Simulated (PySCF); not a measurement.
# C₄H₉NO₂: NMR shifts at several levels of theory, part 2 of 2

PySCF 2.14.0. Atoms count from 0. The steps go on from the part before.

### Step 5. Shielding tensors: PBE0/cc-pVDZ

What the job is given:

```
{"job": {"kind": "nmr", "xc": "PBE0", "basis": "cc-pVDZ", "pop": true}, "charge": 0, "multiplicity": 1}
C     -1.694782     0.437975     0.612854
C     -0.831089    -0.791414     0.373613
C      0.100868    -0.688431    -0.830888
C      1.055175     0.495254    -0.799222
N      1.907431     0.424416     0.425680
O      1.670618     1.207686     1.317064
O      2.751458    -0.440560     0.452204
H     -2.252510     0.722685    -0.294644
H     -1.088694     1.301067     0.927350
H     -2.430959     0.253390     1.408995
H     -0.234571    -1.003893     1.277863
H     -1.470191    -1.677671     0.228902
H      0.698617    -1.608712    -0.924374
H     -0.487582    -0.597804    -1.759594
H      0.538483     1.460936    -0.758205
H      1.746179     0.469970    -1.651770
```

Method: GIAO PBE0/cc-pVDZ NMR shielding, non-relativistic, gas phase.

The log of the run:

```text
coarse grid: 13160 points
cycle   1  E = -362.3129135108  dE =  1.175e+00  |g| = 1.154e+00  |ddm| = 7.018e+00
cycle   2  E = -361.8437558231  dE =  4.692e-01  |g| = 2.035e+00  |ddm| = 3.519e+00
cycle   3  E = -362.5589634865  dE = -7.152e-01  |g| = 1.065e-01  |ddm| = 2.291e+00
cycle   4  E = -362.5607397497  dE = -1.776e-03  |g| = 6.819e-02  |ddm| = 2.904e-01
cycle   5  E = -362.5618291186  dE = -1.089e-03  |g| = 1.351e-02  |ddm| = 1.129e-01
cycle   6  E = -362.5618531621  dE = -2.404e-05  |g| = 8.975e-03  |ddm| = 2.415e-02
cycle   7  E = -362.5618681907  dE = -1.503e-05  |g| = 2.061e-03  |ddm| = 1.072e-02
cycle   8  E = -362.5618690128  dE = -8.221e-07  |g| = 3.551e-04  |ddm| = 2.829e-03
final grid: 126592 points
cycle   9  E = -362.5725064280  dE = -2.424e-05  |g| = 1.263e-02  |ddm| = 6.926e-02
cycle  10  E = -362.5724567589  dE =  4.967e-05  |g| = 2.070e-02  |ddm| = 4.245e-02
cycle  11  E = -362.5725393023  dE = -8.254e-05  |g| = 2.073e-03  |ddm| = 2.484e-02
cycle  12  E = -362.5725401862  dE = -8.839e-07  |g| = 5.337e-04  |ddm| = 3.244e-03
cycle  13  E = -362.5725402216  dE = -3.540e-08  |g| = 3.350e-04  |ddm| = 8.643e-04
cycle  14  E = -362.5725402434  dE = -2.182e-08  |g| = 4.200e-05  |ddm| = 3.944e-04
cycle  15  E = -362.5725402438  dE = -4.052e-10  |g| = 9.912e-06  |ddm| = 6.694e-05
converged SCF energy = -362.5725402438

GIAO shielding tensors (ppm)
atom      isotropic    diamagn.    paramagn.     s11        s22        s33       span
  0 C      184.417     246.100     -61.683    171.512    184.666    197.072     25.560
  1 C      176.270     245.480     -69.210    167.132    176.977    184.702     17.570
  2 C      165.178     246.115     -80.938    159.525    163.170    172.837     13.312
  3 C      124.417     249.418    -125.001     89.604     99.812    183.836     94.232
  4 N     -124.279     312.164    -436.443   -249.816   -194.489     71.468    321.283
  5 O     -304.176     398.748    -702.924   -679.818   -387.886    155.174    834.992
  6 O     -274.992     398.836    -673.827   -627.613   -389.792    192.430    820.043
  7 H       30.822      30.288       0.534     27.035     28.673     36.757      9.721
  8 H       29.812      31.615      -1.803     24.895     29.090     35.450     10.554
  9 H       30.267      28.409       1.858     26.110     27.552     37.139     11.029
 10 H       30.019      32.096      -2.077     26.293     28.881     34.882      8.589
 11 H       29.905      29.674       0.231     24.501     28.808     36.405     11.904
 12 H       29.082      30.479      -1.397     24.655     27.251     35.340     10.685
 13 H       29.960      30.805      -0.845     26.083     28.398     35.398      9.314
 14 H       27.132      32.299      -5.166     26.089     26.393     28.914      2.826
 15 H       27.391      29.147      -1.756     25.134     26.507     30.533      5.399
```

Run time: 24 s. Hardware: 1 thread of Arm Neoverse N1, shared host; peak memory 0.84 GiB.

Key values: δ C3 72.3, C2 31.6, C1 20.5, C0 12.3, H14 4.03, H12 1.77 ppm (means over like atoms).

### Step 6. NMR shieldings: PBE0/aug-cc-pVDZ

The job, as its differences from that of step 5:

```diff
@@ -1,2 +1,2 @@
-{"job": {"kind": "nmr", "xc": "PBE0", "basis": "cc-pVDZ", "pop": true}, "charge": 0, "multiplicity": 1}
+{"job": {"kind": "nmr", "xc": "PBE0", "basis": "aug-cc-pVDZ", "pop": true}, "charge": 0, "multiplicity": 1}
 C     -1.694782     0.437975     0.612854
```

Method: GIAO PBE0/aug-cc-pVDZ NMR shielding, non-relativistic, gas phase.

The log of the run:

```text
coarse grid: 13160 points
cycle   1  E = -362.3580996641  dE =  1.146e+00  |g| = 1.110e+00  |ddm| = 8.682e+00
cycle   2  E = -361.8992445300  dE =  4.589e-01  |g| = 2.002e+00  |ddm| = 3.777e+00
cycle   3  E = -362.5880482132  dE = -6.888e-01  |g| = 1.047e-01  |ddm| = 2.444e+00
cycle   4  E = -362.5896663581  dE = -1.618e-03  |g| = 7.076e-02  |ddm| = 3.611e-01
cycle   5  E = -362.5908646035  dE = -1.198e-03  |g| = 9.737e-03  |ddm| = 1.535e-01
cycle   6  E = -362.5908804535  dE = -1.585e-05  |g| = 5.205e-03  |ddm| = 2.095e-02
cycle   7  E = -362.5908846837  dE = -4.230e-06  |g| = 2.368e-03  |ddm| = 7.804e-03
final grid: 126592 points
cycle   8  E = -362.6016561462  dE = -3.784e-05  |g| = 1.498e-02  |ddm| = 2.510e-01
cycle   9  E = -362.6015440831  dE =  1.121e-04  |g| = 2.856e-02  |ddm| = 6.527e-02
cycle  10  E = -362.6016961527  dE = -1.521e-04  |g| = 5.475e-03  |ddm| = 3.712e-02
cycle  11  E = -362.6017021629  dE = -6.010e-06  |g| = 1.048e-03  |ddm| = 7.542e-03
cycle  12  E = -362.6017023593  dE = -1.964e-07  |g| = 2.870e-04  |ddm| = 1.689e-03
cycle  13  E = -362.6017023760  dE = -1.661e-08  |g| = 5.800e-05  |ddm| = 6.373e-04
cycle  14  E = -362.6017023768  dE = -8.080e-10  |g| = 1.224e-05  |ddm| = 1.724e-04
converged SCF energy = -362.6017023768

GIAO shielding tensors (ppm)
atom      isotropic    diamagn.    paramagn.     s11        s22        s33       span
  0 C      183.857     204.843     -20.986    170.804    184.166    196.600     25.796
  1 C      174.687     207.563     -32.876    165.969    175.181    182.913     16.944
  2 C      163.448     205.204     -41.755    158.491    161.532    170.322     11.831
  3 C      123.876     205.519     -81.643     90.683     98.498    182.447     91.763
  4 N     -119.871     294.178    -414.049   -238.699   -200.896     79.982    318.681
  5 O     -291.308     389.890    -681.198   -649.637   -367.721    143.433    793.071
  6 O     -263.226     390.690    -653.916   -597.473   -370.855    178.648    776.121
  7 H       30.830      24.955       5.874     27.111     28.577     36.801      9.690
  8 H       29.794      25.118       4.676     24.988     29.093     35.303     10.315
  9 H       30.241      27.582       2.659     26.053     27.560     37.111     11.058
 10 H       30.032      24.952       5.080     26.248     28.908     34.940      8.691
 11 H       29.851      25.462       4.389     24.440     28.828     36.286     11.846
 12 H       28.909      24.240       4.669     24.491     27.126     35.111     10.620
 13 H       29.830      23.866       5.965     25.904     28.357     35.230      9.326
 14 H       26.833      26.572       0.262     25.890     26.024     28.585      2.695
 15 H       27.126      26.798       0.327     24.758     26.316     30.302      5.545
```

Run time: 53 s. Hardware: 1 thread of Arm Neoverse N1, shared host; peak memory 1.1 GiB.

In short: δ C3 71.2, C2 31.7, C1 20.4, C0 11.3, H14 4.42, H12 2.03 ppm (means over like atoms).

### Step 7. NMR shieldings: PBE0/pcSseg-0

The job, as its differences from that of step 6:

```diff
@@ -1,2 +1,2 @@
-{"job": {"kind": "nmr", "xc": "PBE0", "basis": "aug-cc-pVDZ", "pop": true}, "charge": 0, "multiplicity": 1}
+{"job": {"kind": "nmr", "xc": "PBE0", "basis": "pcSseg-0", "pop": true}, "charge": 0, "multiplicity": 1}
 C     -1.694782     0.437975     0.612854
```

Level: GIAO PBE0/pcSseg-0 NMR shielding, non-relativistic, gas phase.

The log of the run:

```text
coarse grid: 13160 points
cycle   1  E = -361.4581022438  dE =  1.183e+00  |g| = 1.130e+00  |ddm| = 3.954e+00
cycle   2  E = -360.9885962000  dE =  4.695e-01  |g| = 2.025e+00  |ddm| = 2.977e+00
cycle   3  E = -361.7168425259  dE = -7.282e-01  |g| = 9.466e-02  |ddm| = 1.822e+00
cycle   4  E = -361.7179951939  dE = -1.153e-03  |g| = 5.744e-02  |ddm| = 1.327e-01
cycle   5  E = -361.7187158498  dE = -7.207e-04  |g| = 1.837e-02  |ddm| = 6.533e-02
cycle   6  E = -361.7187706348  dE = -5.479e-05  |g| = 7.416e-03  |ddm| = 2.085e-02
cycle   7  E = -361.7187811722  dE = -1.054e-05  |g| = 1.302e-03  |ddm| = 7.147e-03
cycle   8  E = -361.7187814807  dE = -3.085e-07  |g| = 1.919e-04  |ddm| = 1.754e-03
final grid: 126592 points
cycle   9  E = -361.6606071916  dE = -3.565e-05  |g| = 6.371e-03  |ddm| = 3.814e-02
cycle  10  E = -361.6605997202  dE =  7.471e-06  |g| = 8.965e-03  |ddm| = 1.520e-02
cycle  11  E = -361.6606161271  dE = -1.641e-05  |g| = 1.261e-03  |ddm| = 8.889e-03
cycle  12  E = -361.6606164320  dE = -3.048e-07  |g| = 1.730e-04  |ddm| = 1.234e-03
cycle  13  E = -361.6606164331  dE = -1.090e-09  |g| = 1.753e-04  |ddm| = 3.514e-04
cycle  14  E = -361.6606164389  dE = -5.875e-09  |g| = 3.528e-05  |ddm| = 1.793e-04
cycle  15  E = -361.6606164392  dE = -2.508e-10  |g| = 5.866e-06  |ddm| = 4.664e-05
converged SCF energy = -361.6606164392

GIAO shielding tensors (ppm)
atom      isotropic    diamagn.    paramagn.     s11        s22        s33       span
  0 C      180.660     245.318     -64.658    166.744    181.211    194.025     27.281
  1 C      175.235     242.486     -67.251    165.234    176.442    184.029     18.795
  2 C      161.676     241.571     -79.895    154.647    159.977    170.406     15.759
  3 C      111.332     242.166    -130.834     72.473     79.245    182.278    109.804
  4 N     -173.412     329.468    -502.880   -330.157   -262.823     72.745    402.903
  5 O     -452.381     385.814    -838.196   -957.284   -559.205    159.345   1116.628
  6 O     -423.496     387.272    -810.768   -903.592   -561.372    194.476   1098.068
  7 H       32.141      28.559       3.582     28.196     29.866     38.362     10.166
  8 H       31.220      27.224       3.995     26.177     30.662     36.819     10.642
  9 H       31.627      28.555       3.073     27.135     28.718     39.029     11.894
 10 H       31.638      28.656       2.981     27.431     30.476     37.006      9.575
 11 H       31.427      30.317       1.110     25.578     30.003     38.699     13.121
 12 H       30.237      29.018       1.220     25.539     28.686     36.487     10.948
 13 H       31.350      29.602       1.748     26.815     29.811     37.424     10.609
 14 H       28.111      27.234       0.878     26.248     27.533     30.554      4.306
 15 H       28.183      29.128      -0.945     24.695     27.665     32.190      7.496
```

It took 11 s on 1 thread of Arm Neoverse N1, shared host; peak memory 0.54 GiB.

In short: δ C3 82.2, C2 31.8, C1 18.3, C0 12.9, H14 4.68, H12 2.04 ppm (means over like atoms).

### Step 8. Run by run: NMR shifts

Shifts (ppm) of some atoms, chosen among heavy atoms and hydrogens apart, means over like atoms, with basis size and wall time:

```csv
run,C3,C2,C1,H14,H12,N4,O5,functions,time
PBE0/def2-SVP,70.7,28.8,17.6,3.92,1.66,391.5,631.4,143,22 s
PBE0/def2-TZVP,74.7,32.4,20.6,4.27,1.92,416.7,653.3,271,64 s
PBE0/cc-pVDZ,72.3,31.6,20.5,4.03,1.77,397.4,632.9,143,24 s
PBE0/aug-cc-pVDZ,71.2,31.7,20.4,4.42,2.03,389.7,613.2,242,53 s
PBE0/pcSseg-0,82.2,31.8,18.3,4.68,2.04,439.4,775.8,81,11 s
measured,–,–,–,4.47,2.07,–,–,–,–
```

Measured: solution, not stated per compound (mostly CDCl3 or CCl4); Pretsch, Buehlmann, Badertscher, Structure Determination of Organic Compounds, 4th ed. (2009).

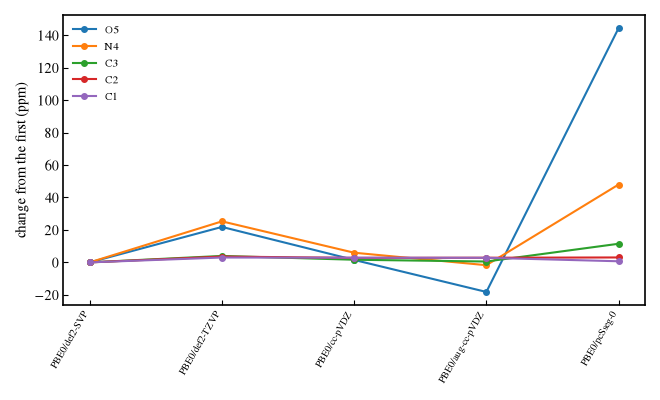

How five of the tabulated atoms move from run to run.

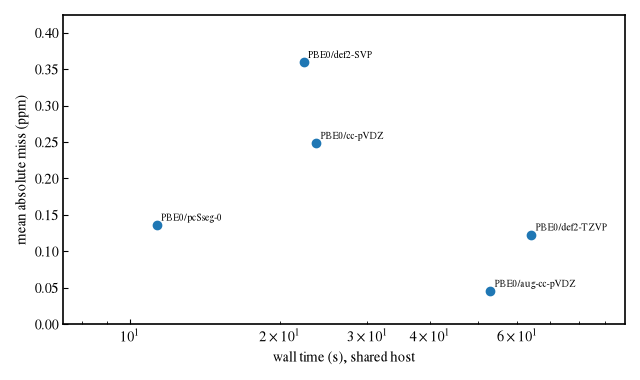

Cost against miss for the 4 measured ¹H shifts.

### Step 9. What came out

What follows sums up all 2 parts.

| quantity | value |
| --- | --- |
| point group | C1 |
| rotational constants (main isotopes) | 4.37, 1.84, 1.58 GHz |
| ¹³C shifts against TMS (PBE0/def2-SVP) | 70.7, 28.8, 17.6, 10.8 ppm |
| ¹H shifts against TMS (PBE0/def2-SVP, means over atoms taken as alike) | 3.92, 1.66, 1.18, 0.92 ppm |
| ¹⁵N shifts against NH3 (PBE0/def2-SVP) | 391.5 ppm |
| ¹⁷O shifts against H2O (PBE0/def2-SVP, means over atoms taken as alike) | 631.4 ppm |
| measured, and computed on the same scale | H14 δ 4.47, 3.92; H12 δ 2.07, 1.66; H10 δ 1.50, 1.18; H7 δ 1.07, 0.92 ppm |
| range of the shift of O5 | 613.2 to 775.8 ppm |

What this shows: Single values in the summary come from the first run of each kind that ended normally (PBE0/def2-SVP), which need not be the best level. Relaxing lowered the energy by 0.160 eV in 6 steps; the close pair that moved most is C2–C3, from 1.568 to 1.521 Å. At PBE0/def2-SVP: The largest span, 858 ppm, is at O5, O6, where the paramagnetic term is -681 ppm. Against the measured ¹H shifts the unscaled results are off by 0.36 ppm on average (signed mean -0.36, 4 signals). Vibration, temperature and solvent are missing from the calculation, and it holds one conformer, so part of the miss against the measured shifts is not the functional's. In ppm, O5 (with its like atoms) moves most: its shift spreads over 162.6 ppm, from 613.2 (PBE0/aug-cc-pVDZ) to 775.8 (PBE0/pcSseg-0). For the 4 measured ¹H shifts, PBE0/aug-cc-pVDZ misses least (0.05 ppm, 53 s) and PBE0/def2-SVP most (0.36 ppm, 22 s); the quickest, PBE0/pcSseg-0, misses by 0.14 ppm in 11 s. One molecule ranks no method: errors cancel, and vibration and temperature are missing from all runs.
